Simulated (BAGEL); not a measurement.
# HF/6-31G(d) (density fitting with qzvpp-jkfit, spherical functions) run of C2H7BO (BMe2(OH))

Aim: the vertical singlet–triplet gap of C2H7BO (BMe2(OH)) at HF/6-31G* (density fitting with qzvpp-jkfit, spherical functions), from 2 runs. 

Program for the calculation: BAGEL 1.2.2.

## (1) The structure to begin with

C2H7BO: 11 atoms, total charge 0, spin state singlet. As SMILES, `CB(C)O`. The coordinates come from a GFN2-xTB relaxation.

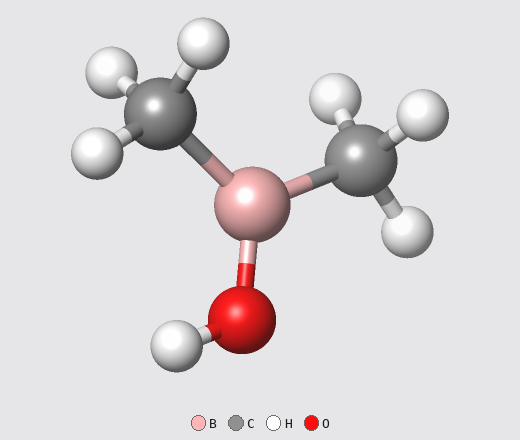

The structure, seen from a chosen angle (boron pink, carbon grey, hydrogen white, oxygen red).

## (2) The energy at HF/6-31G(d) (density fitting with qzvpp-jkfit, spherical functions)

hf.json

```json
{ "bagel" : [

{
  "title" : "molecule",
  "basis" : "6-31gs.json",
  "df_basis" : "qzvpp-jkfit",
  "angstrom" : true,
  "geometry" : [
    { "atom" : "B", "xyz" : [      -0.125440,      -0.387460,       0.039630 ] },
    { "atom" : "C", "xyz" : [       1.456280,      -0.334730,      -0.104150 ] },
    { "atom" : "H", "xyz" : [       1.765010,       0.288850,      -0.939650 ] },
    { "atom" : "H", "xyz" : [       1.888220,      -1.321710,      -0.239900 ] },
    { "atom" : "H", "xyz" : [       1.904240,       0.099080,       0.787380 ] },
    { "atom" : "C", "xyz" : [      -0.984830,       0.957000,       0.013150 ] },
    { "atom" : "H", "xyz" : [      -2.034220,       0.803290,       0.260980 ] },
    { "atom" : "H", "xyz" : [      -0.949490,       1.411380,      -0.975170 ] },
    { "atom" : "H", "xyz" : [      -0.588610,       1.698030,       0.702780 ] },
    { "atom" : "O", "xyz" : [      -0.688980,      -1.594020,       0.180280 ] },
    { "atom" : "H", "xyz" : [      -1.642190,      -1.619720,       0.274670 ] }
  ]
},

{
  "title" : "hf"
},

{
  "title" : "print",
  "file" : "orbitals.molden",
  "orbitals" : true
}

]}
```

The basis set 6-31G* is read from a file made from the Basis Set Exchange's data (not shown).

Launch:

```
$ BAGEL_NUM_THREADS=1 BAGEL hf.json > hf.out
```

Output:

```text
* using 1 threads per process

  ===============================================================
  ===============================================================

  *** Geometry ***

  { "atom" : "B", "xyz" : [     -0.237047,     -0.732193,      0.074890 ] },
  { "atom" : "C", "xyz" : [      2.751970,     -0.632548,     -0.196815 ] },
  { "atom" : "H", "xyz" : [      3.335386,      0.545847,     -1.775681 ] },
  { "atom" : "H", "xyz" : [      3.568219,     -2.497670,     -0.453345 ] },
  { "atom" : "H", "xyz" : [      3.598492,      0.187234,      1.487933 ] },
  { "atom" : "C", "xyz" : [     -1.861059,      1.808468,      0.024850 ] },
  { "atom" : "H", "xyz" : [     -3.844119,      1.517998,      0.493181 ] },
  { "atom" : "H", "xyz" : [     -1.794276,      2.667122,     -1.842804 ] },
  { "atom" : "H", "xyz" : [     -1.112312,      3.208812,      1.328062 ] },
  { "atom" : "O", "xyz" : [     -1.301984,     -3.012261,      0.340680 ] },
  { "atom" : "H", "xyz" : [     -3.103289,     -3.060827,      0.519051 ] },

  Number of auxiliary basis functions:      428

  Since a DF basis is specified, we compute 2- and 3-index integrals:
    o Being stored without compression. Storage requirement is 0.017 GB

  Number of basis functions:       70
  Number of electrons      :       32

    * METHOD: MOLECULE                             0.53

  *** RHF ***

  === Nuclear Repulsion ===
   113.4787862883

      * DIIS with orbital gradients will be used.

  === RHF iteration (6-31gs.json) ===
      0       -179.21233957          0.02309724           0.08
      1       -179.37233031          0.01201973           0.07
      2       -179.41919902          0.00221887           0.07
      3       -179.42110548          0.00065445           0.07
      4       -179.42127881          0.00008025           0.07
      5       -179.42128333          0.00001415           0.08
      6       -179.42128349          0.00000469           0.08
      7       -179.42128351          0.00000154           0.09
      8       -179.42128351          0.00000038           0.09
      9       -179.42128351          0.00000011           0.08
     10       -179.42128351          0.00000005           0.08
     11       -179.42128351          0.00000001           0.07
     12       -179.42128351          0.00000000           0.08
    * SCF iteration converged.

    * Permanent dipole moment:
           (    0.562897,    -0.238982,    -0.037240) a.u.

    * METHOD: HF                                   1.31

    * METHOD: PRINT                                0.01

  ===============================================================
```

Wall time 2.3 s (1 thread of Intel Xeon at 2.50GHz (Skylake/Cascade Lake), shared host).

## (3) The triplet

job.json

```json
{ "bagel" : [

{
  "title" : "molecule",
  "basis" : "6-31gs.json",
  "df_basis" : "qzvpp-jkfit",
  "angstrom" : "true",
  "geometry" : [
    { "atom" : "B", "xyz" : [      -0.125440,      -0.387460,       0.039630 ] },
    { "atom" : "C", "xyz" : [       1.456280,      -0.334730,      -0.104150 ] },
    { "atom" : "H", "xyz" : [       1.765010,       0.288850,      -0.939650 ] },
    { "atom" : "H", "xyz" : [       1.888220,      -1.321710,      -0.239900 ] },
    { "atom" : "H", "xyz" : [       1.904240,       0.099080,       0.787380 ] },
    { "atom" : "C", "xyz" : [      -0.984830,       0.957000,       0.013150 ] },
    { "atom" : "H", "xyz" : [      -2.034220,       0.803290,       0.260980 ] },
    { "atom" : "H", "xyz" : [      -0.949490,       1.411380,      -0.975170 ] },
    { "atom" : "H", "xyz" : [      -0.588610,       1.698030,       0.702780 ] },
    { "atom" : "O", "xyz" : [      -0.688980,      -1.594020,       0.180280 ] },
    { "atom" : "H", "xyz" : [      -1.642190,      -1.619720,       0.274670 ] }
  ]
},

{
  "title" : "uhf",
  "nopen" : 2
},

{
  "title" : "print",
  "file" : "orbitals.molden",
  "orbitals" : "true"
}

]}
```

The basis set 6-31G* is read from a file made from the Basis Set Exchange's data (not shown).

Launch:

```
$ BAGEL_NUM_THREADS=1 BAGEL job.json > job.out
```

Output:

```text
* using 1 threads per process

  ===============================================================
  ===============================================================

  *** Geometry ***

  { "atom" : "B", "xyz" : [     -0.237047,     -0.732193,      0.074890 ] },
  { "atom" : "C", "xyz" : [      2.751970,     -0.632548,     -0.196815 ] },
  { "atom" : "H", "xyz" : [      3.335386,      0.545847,     -1.775681 ] },
  { "atom" : "H", "xyz" : [      3.568219,     -2.497670,     -0.453345 ] },
  { "atom" : "H", "xyz" : [      3.598492,      0.187234,      1.487933 ] },
  { "atom" : "C", "xyz" : [     -1.861059,      1.808468,      0.024850 ] },
  { "atom" : "H", "xyz" : [     -3.844119,      1.517998,      0.493181 ] },
  { "atom" : "H", "xyz" : [     -1.794276,      2.667122,     -1.842804 ] },
  { "atom" : "H", "xyz" : [     -1.112312,      3.208812,      1.328062 ] },
  { "atom" : "O", "xyz" : [     -1.301984,     -3.012261,      0.340680 ] },
  { "atom" : "H", "xyz" : [     -3.103289,     -3.060827,      0.519051 ] },

  Number of auxiliary basis functions:      428

  Since a DF basis is specified, we compute 2- and 3-index integrals:
    o Being stored without compression. Storage requirement is 0.017 GB

  Number of basis functions:       70
  Number of electrons      :       32

    * METHOD: MOLECULE                             0.49

  *** Open-shell HF ***

  === Nuclear Repulsion ===
   113.4787862883

      * DIIS with orbital gradients will be used.

  === UHF iteration (6-31gs.json) ===
      0       -178.94250174          0.04544997           0.16
      1       -179.09306945          0.02520226           0.22
      2       -179.12969140          0.01580549           0.14
      3       -179.15075599          0.00151762           0.14
      4       -179.15129693          0.00055478           0.17
      5       -179.15141070          0.00021502           0.18
      6       -179.15144983          0.00007213           0.18
      7       -179.15145581          0.00004080           0.21
      8       -179.15145707          0.00002850           0.15
      9       -179.15145809          0.00002581           0.22
     10       -179.15145854          0.00002490           0.19
     11       -179.15145898          0.00002436           0.26
     12       -179.15146089          0.00002284           0.22
     13       -179.15146422          0.00001944           0.19
     14       -179.15146855          0.00001518           0.20
     15       -179.15147164          0.00001020           0.16
     16       -179.15147245          0.00000641           0.27
     17       -179.15147290          0.00000325           0.17
     18       -179.15147295          0.00000182           0.17
     19       -179.15147297          0.00000122           0.21
     20       -179.15147298          0.00000074           0.17
     21       -179.15147298          0.00000049           0.21
     22       -179.15147298          0.00000030           0.20
     23       -179.15147298          0.00000026           0.20
     24       -179.15147298          0.00000022           0.17
     25       -179.15147298          0.00000017           0.22
     26       -179.15147298          0.00000014           0.17
     27       -179.15147298          0.00000009           0.19
     28       -179.15147298          0.00000006           0.16
     29       -179.15147298          0.00000003           0.18
     30       -179.15147298          0.00000001           0.15
     31       -179.15147298          0.00000001           0.15
    * SCF iteration converged.

    * S^2 (UHF) is 2.0143

    * Permanent dipole moment:
           (    0.194982,    -0.586938,     0.022385) a.u.

    * METHOD: UHF                                  6.34

    * METHOD: PRINT                                0.03

  ===============================================================
```

It took 7.8 s on 1 thread of Intel Xeon at 2.50GHz (Skylake/Cascade Lake), shared host.

## (4) Outcome

At HF/6-31G* (density fitting with qzvpp-jkfit, spherical functions):

| quantity | value |
| --- | --- |
| singlet: total energy | -179.42128 Eh |
| singlet: dipole moment | 1.56 D |
| singlet: HOMO energy | -11.59 eV |
| singlet: LUMO energy | 5.15 eV |
| singlet: HOMO–LUMO gap | 16.74 eV |
| triplet: total energy | -179.15147 Eh |
| triplet: dipole moment | 1.57 D |
| triplet: ⟨S²⟩ | 2.014 |
| vertical energy of the triplet above the singlet | 7.342 eV |

What this shows: At this shape the triplet lies 7.34 eV (169 kcal/mol) above the singlet.
